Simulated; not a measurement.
# BrF3Zr (SMILES [F][Zr]([F])([F])[Br]): what the fields show

```xyz
5

F    -0.8335   -0.3769    1.6860
Zr    0.0098   -0.1234    0.0184
F     1.7796   -0.7657    0.1245
F    -0.9206   -1.1086   -1.2930
Br    0.0145    2.3011   -0.5773
```

Geometry: PBE0-D4/def2-TZVP; core potentials replace the inner electrons of Zr.

Method: RKS PBE0-D4/def2-TZVPP.

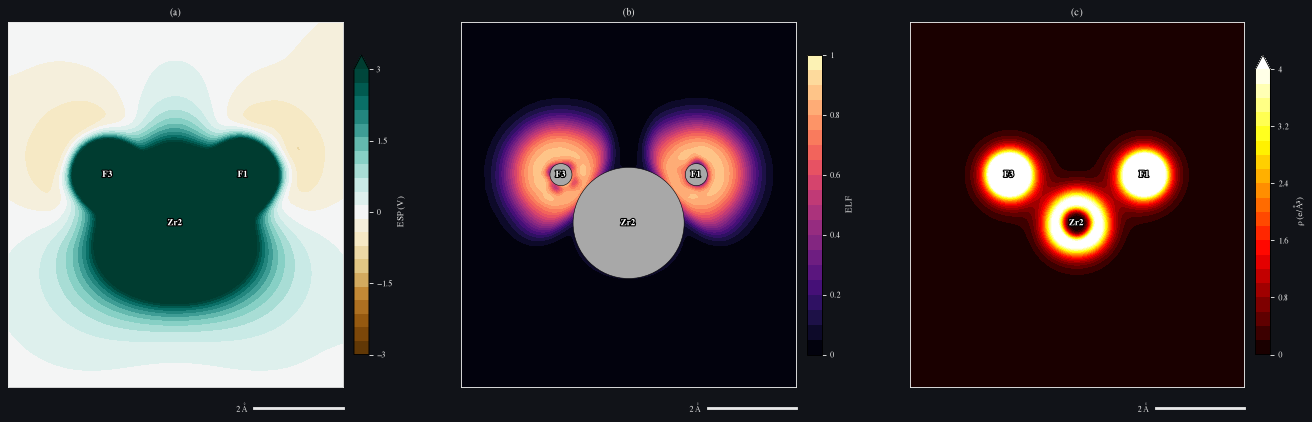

Figure 1. (a) electrostatic potential; (b) electron localisation function; (c) electron density on the plane of atoms F1, Zr2 and F3. Grey discs cover the atomic cores in the ELF map.

### Read the bonding off the picture.

The plane passes through F and Zr nuclei.
Zr–F (1.89 Å): the density is about 1 e/Å³ at the midpoint; the ELF peaks at about 0.85 in the valence shell of F, 0.5 Å from its nucleus, and drops to about 0.25 between the two atoms.
In this plane, outside the dense part of the molecule, the potential is most negative (−0.7 V) near F1 and F3.

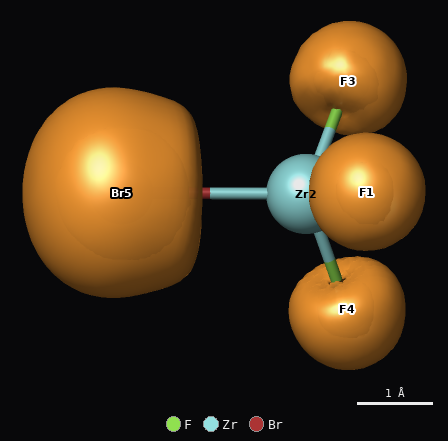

Figure 2. Isosurface of the electron localisation function at 0.75 (orange), seen across its widest extent. Core shells and regions of very low density are left out.

### Where are the electrons localised?

The surface consists of one region wrapped around Br (its valence shell) and three regions wrapped around F (the valence shell of each). Profiles from the grid: Zr–Br (2.50 Å): the ELF peaks at about 0.75 in the valence shell of Br, 1.0 Å from its nucleus, and is about 0.45 at the midpoint.

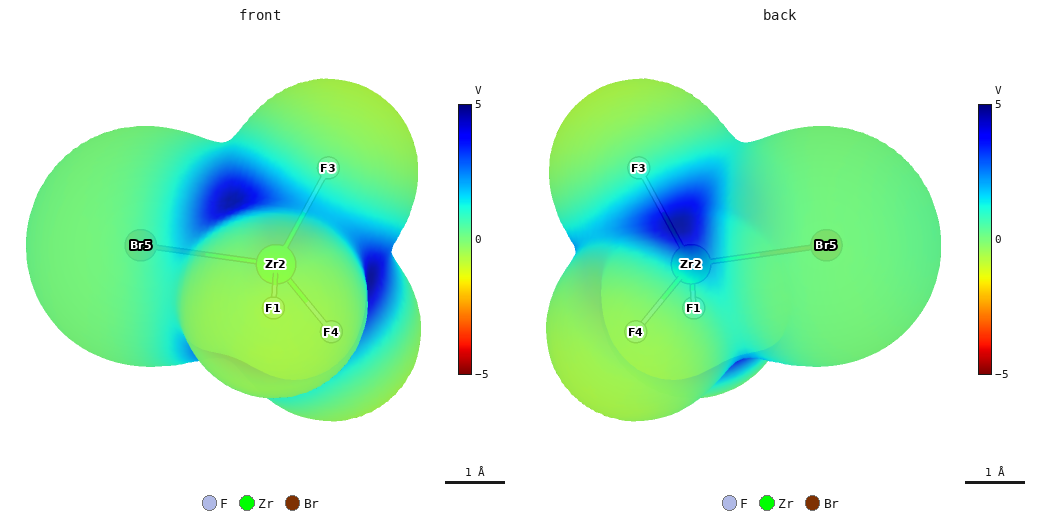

Figure 3. The molecular electrostatic potential painted on the density surface at 0.002 e/bohr³, seen from the front and from behind; the colour scale runs from red (negative) to blue (positive).

### Which sites attract a positive test charge, and which a negative one?

A positive charge is drawn to the negative regions and a negative charge to the positive ones. The most negative region (about −0.7 V, or −16 kcal/mol for a unit charge) lies over F1, F3 and F4, the most positive (about +4.5 V, or +104 kcal/mol for a unit charge) over Zr2.

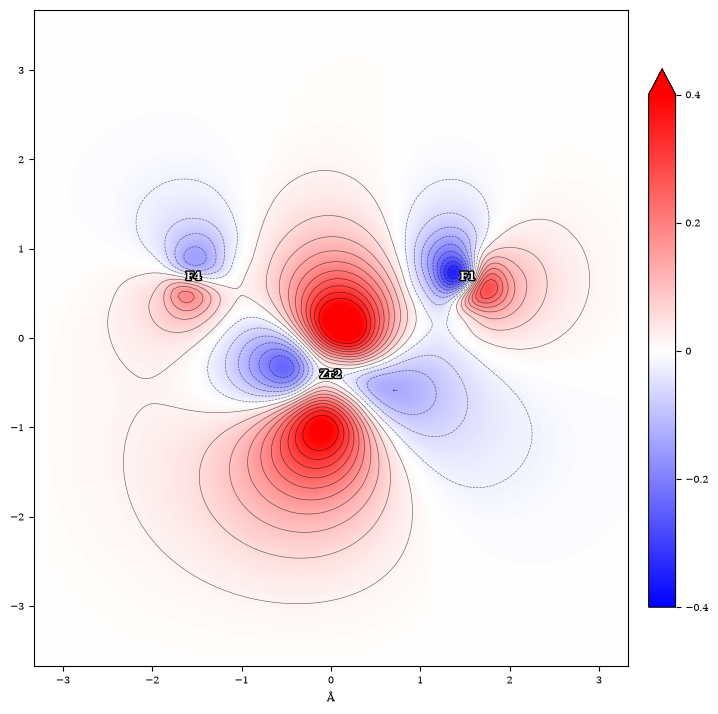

Figure 4. The LUMO on the plane of atoms F1, Zr2 and F4 (values in Å⁻³ᐟ²; the overall sign is arbitrary).

### Describe this orbital and give its energy.

It lies mainly on Zr2 (about 70 %) and Br5 (about 15 %). It is one of a degenerate set, so its orientation is arbitrary. Its energy is −1.83 eV.

Timing: the PBE0-D4/def2-TZVPP single point behind this (5 atoms in its input) took 2.5 s of wall time on 4 threads of Arm Neoverse V2. Launch command: `dft run in.yaml --threads 4 --pin off --events-out ev --progress --plain --max-ram 10444MiB`. The host was shared, and the program was a development build.
